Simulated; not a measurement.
# HfSn3O8: a trial structure relaxed

The task: take a trial cell of HfSn3O8 to zero force and stress.

Computed with an electronic-structure code (DFT PBE, scalar-relativistic, plane waves, PAW, unless a step's input says otherwise).

## Step 1: The starting structure

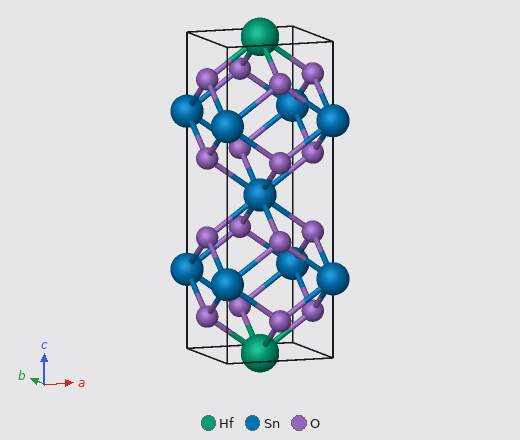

The starting structure, seen slightly off an axis (hafnium teal, tin blue, oxygen purple). Atoms on the faces are drawn again on the opposite ones.

As a file:

```
Hf Sn O
1.0
     3.96536    0.00000    0.00000
     0.00000    3.96536    0.00000
     0.00000    0.00000   11.21574
Hf Sn O
1 3 8
Direct
  0.50000 0.50000 0.00000
  0.00000 0.00000 0.75000
  0.00000 0.00000 0.25000
  0.50000 0.50000 0.50000
  0.50000 0.00000 0.87500
  0.00000 0.50000 0.12500
  0.50000 0.00000 0.37500
  0.00000 0.50000 0.62500
  0.50000 0.00000 0.12500
  0.00000 0.50000 0.37500
  0.50000 0.00000 0.62500
  0.00000 0.50000 0.87500
```

The start is an ordering of an alloy on its end members' structure types: elements ordered on the sites of the HfO2 type, Hf/Sn on Hf (P4/mmm, No. 123).

## Step 2: The guess as it stands, on a coarse mesh

input.yaml reads:

```yaml
crystal:
  lattice:
    - [3.96536365, 0.0, 0.0]
    - [0.0, 3.96536365, 0.0]
    - [0.0, 0.0, 11.21574212]
  atoms:
    - { symbol: Hf, position: [0.5, 0.5, 0.0] }
    - { symbol: Sn, position: [0.0, 0.0, 0.75] }
    - { symbol: Sn, position: [0.0, 0.0, 0.25] }
    - { symbol: Sn, position: [0.5, 0.5, 0.5] }
    - { symbol: O, position: [0.5, 0.0, 0.875] }
    - { symbol: O, position: [0.0, 0.5, 0.125] }
    - { symbol: O, position: [0.5, 0.0, 0.375] }
    - { symbol: O, position: [0.0, 0.5, 0.625] }
    - { symbol: O, position: [0.5, 0.0, 0.125] }
    - { symbol: O, position: [0.0, 0.5, 0.375] }
    - { symbol: O, position: [0.5, 0.0, 0.625] }
    - { symbol: O, position: [0.0, 0.5, 0.875] }
basis:
  ecutwfc: 420
kpoints:
  mp_grid: { grid: [4, 4, 2] }
hamiltonian:
  xc: pbe
scf:
  occupations: { method: gaussian, width: 0.1 }
  lower_state_search: "off"
output:
  forces: true
  stress: true
  eigenvalues: true
```

Command:

```bash
$ dft run input.yaml --threads 1 --pin off --max-ram 2560MiB --backend cpu --events-out ev --progress --plain --runs-dir out
```

Standard output, cut to the lines that bear on the results:

```text
Warning: RAYON_NUM_THREADS=1 ignored (pool sized by the plan → 1); use --threads N
[...]
Pseudopotentials: kind: paw
Pseudopotential: Hf, paw, valence charge 26, recommended cutoff 420 eV (normal), Hf.paw
Pseudopotential: Sn, paw, valence charge 14, recommended cutoff 420 eV (normal), Sn.paw
Pseudopotential: O, paw, valence charge 6, recommended cutoff 420 eV (normal), O.paw
Functional definition: PBE
[...]
Crystal: 12 atoms, lattice volume = 176.358 Å³
Basis set: ecut = 420 eV, 3413 PW (Γ), exchange–correlation on 54×54×150 points (8 copies of the dense FFT grid, shifted against one another)
Bands: 70, of which v1, the nominal top of the filled ones, is band 58 counted from 1 (57 counted from 0)
[...]
Entropy (-TS):   -0.008510 eV (-0.709 meV/atom)
Fermi energy:    7.947320 eV
[...]
--- Forces (eV/Å), atoms counted from 1 ---
  atom   1  Hf     0.00000000     0.00000000     0.00000000
  atom   2  Sn     0.00000000     0.00000000    -0.12644690
  atom   3  Sn     0.00000000     0.00000000     0.12644690
  atom   4  Sn    -0.00000000     0.00000000     0.00000000
  atom   5  O      0.00000000     0.00000000     0.65463176
  atom   6  O      0.00000000     0.00000000    -0.65463176
  atom   7  O      0.00000000     0.00000000    -0.04979017
  atom   8  O      0.00000000     0.00000000     0.04979017
[...]
--- Stress (GPa, compression-positive) ---
      -28.375022       0.000000       0.000000
        0.000000     -28.375022       0.000000
        0.000000       0.000000     -28.617471
  P = ⅓ Tr σ = -28.4558 GPa (-284.558 kbar)
--- Band table (eV; the first three rows and the last of 12) ---
[...]
```

It took 20 s on 1 thread of Intel Xeon at 2.50GHz (Skylake/Cascade Lake), shared host; peak memory 0.51 GiB.

The probe gives pressure -28.5 GPa, largest force 0.65 eV/Å, gap on this mesh none (metal). A guess like this is first relaxed loosely on the coarse mesh.

(Continued in part 2 of 3.)
